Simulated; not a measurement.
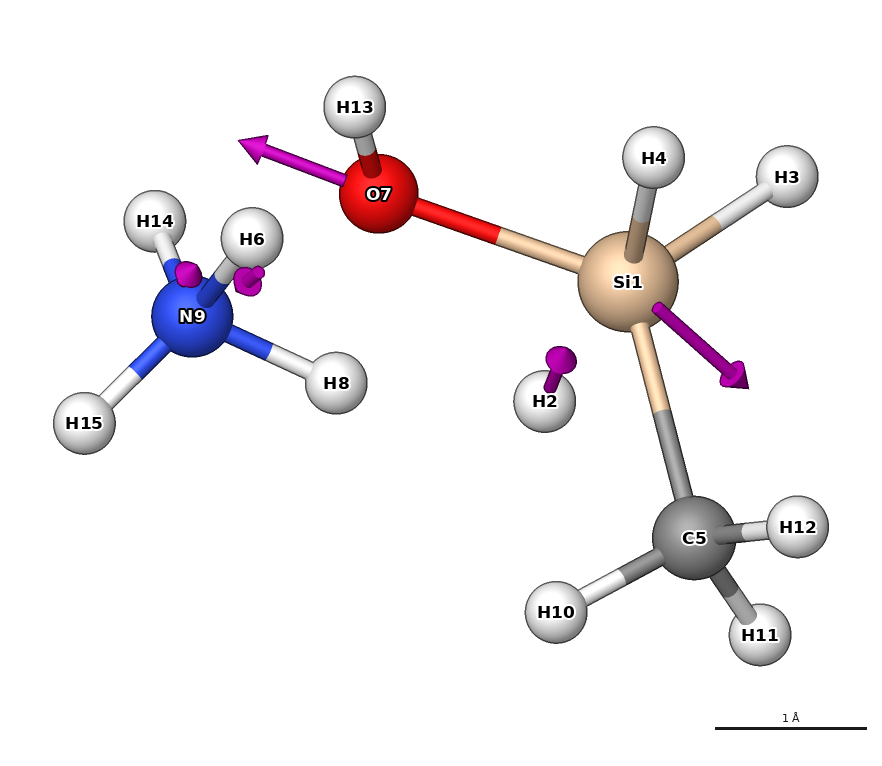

Arrows show the forces on the atoms, 0.9 Å of arrow for 1 eV/Å; forces under a tenth of the largest aren't drawn. Level of theory: PBE0-D4/def2-SVP.

On which atom is the force largest, and how large is it?

On Si1: 1.09 eV/Å.

Which bond do the forces act along most?

Si1–O7, now 1.760 Å: the forces push its atoms apart, so a first step downhill lengthens it.

The PBE0-D4/def2-SVP run behind this (15 atoms in its input) took 58 s (wall time) on 8 threads of Arm Neoverse V1. The host was shared, and the program was a development build.
